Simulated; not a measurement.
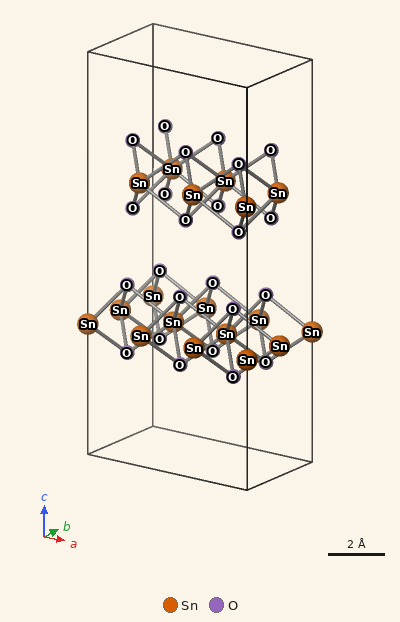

*The structure (ball-and-stick view of the 3 × 2 repeat of the cell, with the vacuum cut short, seen slightly off an axis).*

Near neighbours in the crystal (not all of them lie inside the picture): Sn has 6 O at 2.17 Å; O has 3 Sn at 2.17 Å.

## SnO₂: single-point calculation

System: SnO₂ (slab, 6 atoms in the cell).
Method: DFT PBE+D3(BJ), scalar-relativistic, plane waves, PAW, PAW set soft_1, no spin polarisation.

Figures and captions count atoms from 1; the log counts them from 0 in places.

The program's output
```
Engine: dft, x86_64-unknown-linux-gnu
Pseudopotentials: kind: paw
Pseudopotential: Sn, paw, valence charge 14, recommended cutoff 420 eV (normal), [file]
Pseudopotential: O, paw, valence charge 6, recommended cutoff 420 eV (normal), [file]
Functional definition: PBE
  parameter kappa = 0.804
  parameter beta = 0.06672455060314922
  exchange = pbe_x(kappa = kappa, mu = beta*pi^2/3)
  correlation = pbe_c(beta = beta)
Crystal: 6 atoms, lattice volume = 185.390 Å³
Basis set: ecut = 420 eV, 3615 PW (Γ), exchange–correlation on 48×48×300 points (8 copies of the dense FFT grid, shifted against one another)
Bands: 32, of which v1, the nominal top of the filled ones, is band 26 counted from 1 (25 counted from 0)
Symmetry: 1 space group operations
k-points: 41 of 81 (time reversal used)
Non-local potential: Sn, projectors of the file, l = 0: 2, l = 1: 2, l = 2: 2, l = 3: 1
Non-local potential: O, projectors of the file, l = 0: 2, l = 1: 2, l = 2: 1
PAW form: soft (Blöchl's): semilocal exchange-correlation on the pseudo side does not see the compensation charge
PAW one-centre angular grid: Sn, 590 points (default); XC on 64 Gauss nodes
PAW one-centre angular grid: O, 110 points (default); XC on 64 Gauss nodes
Initial density: superposition of atomic densities (neutral atoms: chi_scale 0, normalization atom)
Initial wavefunctions: pseudopotential atomic-orbital guess
Functional: x = pbe(κ = 0.804, μ = 0.2195149727645171), c = pbe(β = 0.06672455060314922)
SCF iter   1: F=—  HF=-14321.007265 eV  |F-HF|=—  |Δ(HF+E_count)|=         —  Δρ=9.99e-2  dr2=2.24e1  ethr=3.10e-3  p=-0.000 e·Å  D=-9.27e-8 V/Å  ΔV_dip=0.00 eV  dr2_dipole=3.54e-9  V_vac-E_F(+/−)=9.46/9.46 eV  ⟨swp⟩=8.0  Hψ=6751  notcnv=0
efield: sawtooth ramp at fractional position 0.8507 (placed from the atoms, in the widest stretch of the axis that holds none; the zero of the levels goes with the place), width 0.0400; the density the first Hamiltonian is built on has a dipole p = -0.000 e·Å; the dipole correction subtracts the counter field D = -9.27e-8 V/Å, which shifts the + side's vacuum level by +0.00 eV against the − side's; the planar-averaged density in the ramp window peaks in size at 1.6e-6 e/Å³
preconditioner: auto → none  [insulator: Δε(μ)=2.111 eV  Ē_g=17.770 eV  σ=0.050 eV  W_gap=1.00  n_scr=14 (ndim 8)  ℏωp=19.7 eV  f_vac=0.543  D(μ)=0.00/eV (n_scr^D=0)  ε∞_Penn≈2.2]
SCF iter   2: F=—  HF=-14318.006865 eV  |F-HF|=—  |Δ(HF+E_count)|=    3.00e0  Δρ=8.52e-2  dr2=1.11e1  ethr=3.10e-3  p=0.000 e·Å  D=4.15e-5 V/Å  ΔV_dip=-0.00 eV  dr2_dipole=1.50e-7  V_vac-E_F(+/−)=7.48/7.48 eV  ⟨swp⟩=4.0  Hψ=4080  notcnv=0  defer=81
preconditioner: auto → LDOS  [insulator: Δε(μ)=0.172 eV  Ē_g=18.150 eV  σ=0.050 eV  W_gap=0.68  n_scr=14 (ndim 8)  ℏωp=19.7 eV  f_vac=0.555  D(μ)=2.22/eV (n_scr^D=10)  ε∞_Penn≈2.2  β→1.0]
SCF iter   3: F=—  HF=-14315.149796 eV  |F-HF|=—  |Δ(HF+E_count)|=    2.86e0  Δρ=9.32e-3  dr2=1.02e-1  ethr=3.10e-3  p=-0.000 e·Å  D=-2.03e-4 V/Å  ΔV_dip=0.00 eV  dr2_dipole=1.21e-6  V_vac-E_F(+/−)=8.32/8.31 eV  ⟨swp⟩=4.4  Hψ=3620  notcnv=0  defer=74
SCF iter   4: F=—  HF=-14315.143554 eV  |F-HF|=—  |Δ(HF+E_count)|=   6.24e-3  Δρ=1.81e-3  dr2=7.84e-3  ethr=1.96e-4  p=0.000 e·Å  D=1.65e-4 V/Å  ΔV_dip=-0.00 eV  dr2_dipole=1.36e-6  V_vac-E_F(+/−)=8.15/8.16 eV  ⟨swp⟩=2.5  Hψ=2436  notcnv=0  defer=78
SCF iter   5: F=—  HF=-14315.141338 eV  |F-HF|=—  |Δ(HF+E_count)|=   2.22e-3  Δρ=6.21e-4  dr2=6.21e-4  ethr=1.51e-5  p=-0.001 e·Å  D=-7.53e-4 V/Å  ΔV_dip=0.02 eV  dr2_dipole=4.27e-6  V_vac-E_F(+/−)=8.12/8.10 eV  ⟨swp⟩=3.0  Hψ=2448  notcnv=0  defer=78
SCF iter   6: F=—  HF=-14315.141358 eV  |F-HF|=—  |Δ(HF+E_count)|=   1.98e-5  Δρ=3.45e-4  dr2=2.01e-4  ethr=1.19e-6  p=-0.000 e·Å  D=-7.52e-5 V/Å  ΔV_dip=0.00 eV  dr2_dipole=8.85e-8  V_vac-E_F(+/−)=8.10/8.09 eV  ⟨swp⟩=2.8  Hψ=2289  notcnv=0  defer=78
SCF iter   7: F=—  HF=-14315.141348 eV  |F-HF|=—  |Δ(HF+E_count)|=   9.97e-6  Δρ=1.26e-4  dr2=2.54e-5  ethr=3.87e-7  p=-0.000 e·Å  D=-1.94e-4 V/Å  ΔV_dip=0.00 eV  dr2_dipole=2.86e-7  V_vac-E_F(+/−)=8.10/8.09 eV  ⟨swp⟩=2.1  Hψ=1573  notcnv=0  defer=78
SCF iter   8: F=—  HF=-14315.141371 eV  |F-HF|=—  |Δ(HF+E_count)|=   2.35e-5  Δρ=3.25e-5  dr2=2.18e-6  ethr=4.89e-8  p=-0.000 e·Å  D=-2.02e-4 V/Å  ΔV_dip=0.00 eV  dr2_dipole=4.22e-7  V_vac-E_F(+/−)=8.10/8.09 eV  ⟨swp⟩=2.5  Hψ=2112  notcnv=0  defer=78
SCF iter   9: F=—  HF=-14315.141372 eV  |F-HF|=—  |Δ(HF+E_count)|=   9.39e-7  Δρ=1.16e-5  dr2=7.71e-7  ethr=4.19e-9  p=-0.000 e·Å  D=-1.90e-4 V/Å  ΔV_dip=0.00 eV  dr2_dipole=2.96e-7  V_vac-E_F(+/−)=8.10/8.09 eV  ⟨swp⟩=2.2  Hψ=1861  notcnv=0  defer=78
SCF iter  10: F=—  HF=-14315.141373 eV  |F-HF|=—  |Δ(HF+E_count)|=   5.01e-7  Δρ=9.89e-6  dr2=4.30e-7  ethr=1.48e-9  p=-0.000 e·Å  D=-1.34e-4 V/Å  ΔV_dip=0.00 eV  dr2_dipole=1.49e-7  V_vac-E_F(+/−)=8.10/8.09 eV  ⟨swp⟩=2.6  Hψ=2099  notcnv=0  defer=78
SCF iter  11: F=—  HF=-14315.141373 eV  |F-HF|=—  |Δ(HF+E_count)|=   4.51e-8  Δρ=7.96e-6  dr2=2.21e-7  ethr=8.27e-10  p=-0.000 e·Å  D=-9.09e-5 V/Å  ΔV_dip=0.00 eV  dr2_dipole=6.10e-8  V_vac-E_F(+/−)=8.10/8.09 eV  ⟨swp⟩=2.0  Hψ=2203  notcnv=0  defer=78
SCF iter  12: F=-14315.141373 eV  HF=-14315.141373 eV  |F-HF|=5.87e-8  |Δ(HF+E_count)|=   6.87e-8  Δρ=4.66e-6  dr2=4.24e-8  ethr=1.92e-10  p=-0.000 e·Å  D=-1.87e-5 V/Å  ΔV_dip=0.00 eV  dr2_dipole=2.35e-9  V_vac-E_F(+/−)=8.10/8.10 eV  ⟨swp⟩=14.6  Hψ=8488  notcnv=0
SCF 1 converged in 12 iterations: F = -14315.141373 eV  dr2 = 4.24e-8
  greatest PAW one-centre occupation: 0.995 electrons in one spin orbital (limit 2), on the Sn atom at site 3 (counted from 0), in its partial waves of l = 2
```

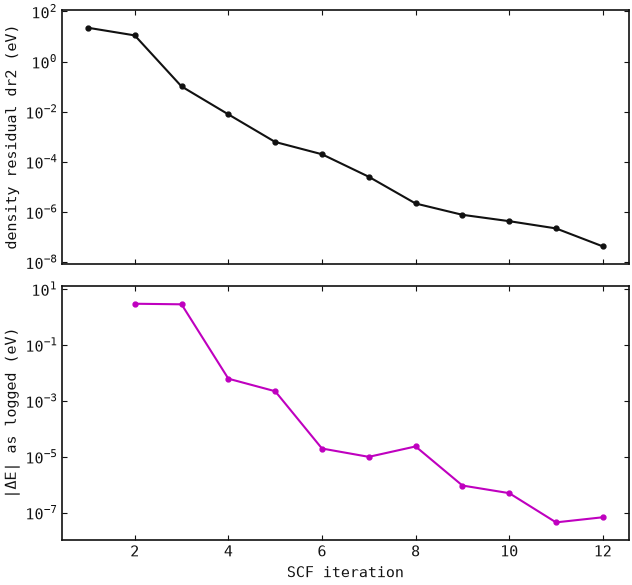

*Convergence of the self-consistent field: density residual dr2 and size of the energy change against the SCF iteration.*

The residual falls at every step.

```
SCF converged after 12 iterations
Free energy (F): -14315.141373 eV
Harris-Foulkes:  -14315.141373 eV  (|F-HF|=5.87e-8)
Internal energy: -14315.141372 eV  (E = F + TS)
E sigma→0 (E₀):  -14315.141372 eV
Entropy (-TS):   -0.000001 eV (-0.000 meV/atom)
Fermi energy:    -1.056975 eV
Dipole field:    D = 0.000049 V/Å  (p = 0.000050 e·Å, saw-weighted, corrected)
Work function:   Φ+ = 8.0949 eV   Φ− = 8.0960 eV
Levels:          The Fermi level and band energies are counted from a zero that moves with the ramp; work functions are not
--- Per-component energies (eV) ---
  E_band       = -687.806001
  E_kinetic    = 1008.254579
  E_local      = -40674.328608  (includes V_loc(G=0)·N_el)
  E_nonlocal   = 499.019943
  E_hartree    = 19914.089507
  E_xc         = -535.453912
  E_vxc        = -523.015416  (∫ρ·V_xc dr)
  E_paw        = -9393.675338  (= ΣΔE_a)
  E_vpaw       = -825.916501  (= ΣTr[D̂ρ^β])
  E_aug_tail   = 0.003383  (compensation charges beyond the density's cutoff)
  E_efield     = 0.000000  (sawtooth field / dipole correction)
  E_vefield    = 0.000000  (∫n·V_field dr)
  E_ewald      = 14867.851588
  E_disp       = -0.902515  (pairwise vdW)
  E_smearing   = -0.000001  (= −TS)
  E_closure    = -0.000000  (closes the sum)
  Σ components = -14315.141373   (vs F -14315.141373, Δ=0.00e0)
--- Forces (eV/Å), atoms counted from 1 ---
  atom   1  Sn     0.00195074     0.00060835    -0.02505002
  atom   2  O      0.03586402    -0.06212065    -0.12916387
  atom   3  O     -0.00447262     0.00772347     0.01032407
  atom   4  Sn    -0.00195015    -0.00060852     0.02515424
  atom   5  O      0.00447192    -0.00772225    -0.01033468
  atom   6  O     -0.03586351     0.06211905     0.12905036
  max |Σ_I F_I| component: 1.99e-5 eV/Å
--- Band table (eV; the first three rows and the last of 41) ---
  k-point 0: bands = ["-22.1942", "-22.1941", "-22.1938", "-22.1937", "-22.1237", "-22.1232", "-21.8616", "-21.8612", "-21.8610", "-21.8606", "-19.9780", "-19.9177", "-18.2899", "-18.1962", "-7.2185", "-6.9335", "-2.8330", "-2.8230", "-2.7980", "-2.7879", "-2.5110", "-2.2782", "-2.2711", "-2.2403", "-2.2340", "-1.8291", "-0.9272", "-0.4473", "4.1789", "4.5626", "6.7418", "6.9422"]
  k-point 1: bands = ["-22.2613", "-22.2605", "-22.1551", "-22.1547", "-22.0669", "-22.0665", "-21.9411", "-21.9401", "-21.8689", "-21.8685", "-19.8237", "-19.7643", "-18.1342", "-18.0426", "-7.2526", "-7.0114", "-3.5646", "-3.3689", "-2.9953", "-2.9528", "-2.7403", "-2.6827", "-2.3869", "-2.2993", "-2.2549", "-1.7149", "-0.2181", "0.1112", "4.7684", "5.1255", "6.9750", "7.1810"]
  k-point 2: bands = ["-22.3829", "-22.3813", "-22.1219", "-22.1195", "-22.0548", "-22.0544", "-21.9683", "-21.9679", "-21.8874", "-21.8870", "-19.4073", "-19.3496", "-17.7546", "-17.6679", "-7.4614", "-7.3265", "-4.5330", "-4.1886", "-3.6938", "-3.6036", "-3.3944", "-3.3507", "-2.3560", "-2.3076", "-2.1812", "-1.5451", "0.8447", "1.0452", "5.8900", "5.9714", "6.0665", "6.4001"]
  k-point 40: bands = ["-22.5134", "-22.5112", "-22.3630", "-22.3592", "-21.9428", "-21.9424", "-21.9373", "-21.9369", "-21.8192", "-21.8188", "-18.5665", "-18.5093", "-17.1290", "-17.0503", "-8.2252", "-8.1644", "-5.1376", "-4.8966", "-4.8580", "-4.7270", "-4.3822", "-4.2070", "-2.6350", "-2.5953", "-1.8234", "-1.2847", "2.1991", "2.3337", "3.7205", "3.8447", "7.9303", "8.1121"]
```

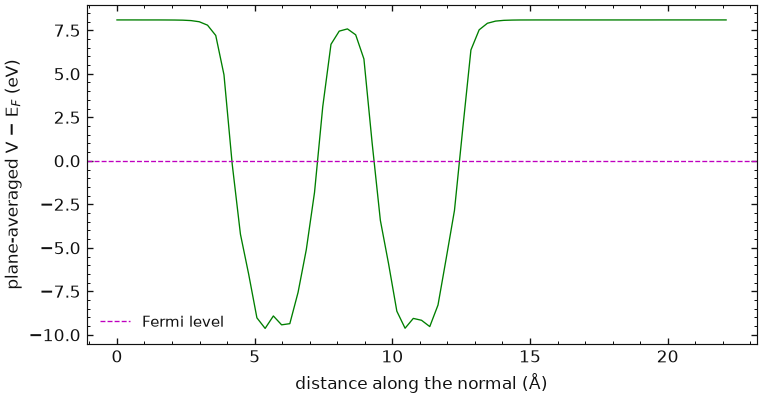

*Plane average of the electrostatic potential energy of an electron across the cell, from the Fermi level.*

The vacuum level lies 8.09 eV above the Fermi level.

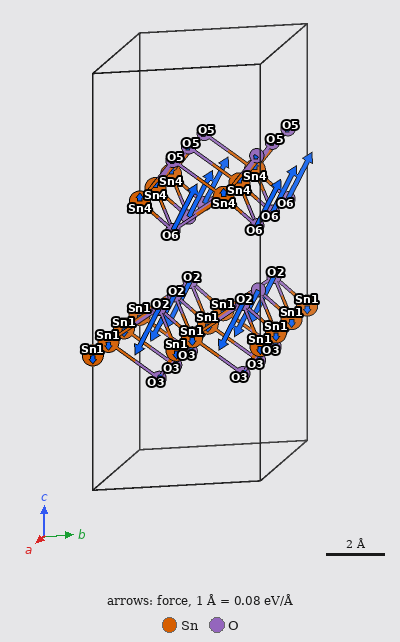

*Forces on the atoms as blue arrows (ball-and-stick view of the 3 × 2 repeat of the cell, with the vacuum cut short, seen slightly off an axis; atoms are numbered from 1 in the order of the input).*

The largest act on O2, O6 (0.15 eV/Å). The geometry is not a stationary point of this energy.

This output came from the following input.

Input file
```yaml
crystal:
  lattice:
    - [3.0899080686, 0.0, 0.0]
    - [-1.5449540343, 2.6759388827, 0.0]
    - [0.0, 0.0, 22.421460736]
  atoms:
    - { symbol: Sn, position: [0.0, 0.0, 0.2555750159] }
    - { symbol: O, position: [0.3333333333, 0.6666666667, 0.3104494596] }
    - { symbol: O, position: [0.3333333333, 0.6666666667, 0.2007005722] }
    - { symbol: Sn, position: [0.6666666667, 1.5, 0.4857442466] }
    - { symbol: O, position: [0.3333333333, 0.8333333333, 0.5406186902] }
    - { symbol: O, position: [0.3333333333, 0.8333333333, 0.4308698029] }
basis:
  ecutwfc: 420
kpoints:
  mp_grid: { grid: [9, 9, 1] }
hamiltonian:
  xc: pbe
  pseudopotentials: { kind: paw, paw: { folder: soft_1 } }
  dispersion: d3bj
scf:
  occupations: { method: gaussian, width: 0.05 }
output:
  forces: true
  eigenvalues: true
efield:
  axis: 3
  dipole_correction: true
  ramp_width: 0.04
```

Run as:
```bash
dft run input.yaml --threads 1 --pin off --max-ram 3072MiB --backend cpu --events-out ev --progress --plain --runs-dir out
```

Results in brief

```tsv
quantity	value
outcome	converged
electrons treated	52
free energy	−14315.1414 eV
work function, top face	8.09 eV
work function, bottom face	8.10 eV
Fermi energy	−1.057 eV
gap on the k-point mesh	0.27 eV
work function (upper face)	8.09 eV
largest force (length of the vector)	0.148 eV/Å
hardware	1 thread of Intel Xeon (Sapphire Rapids), 32 GiB of memory available, shared host
wall time	18 s
peak memory	0.53 GiB
```
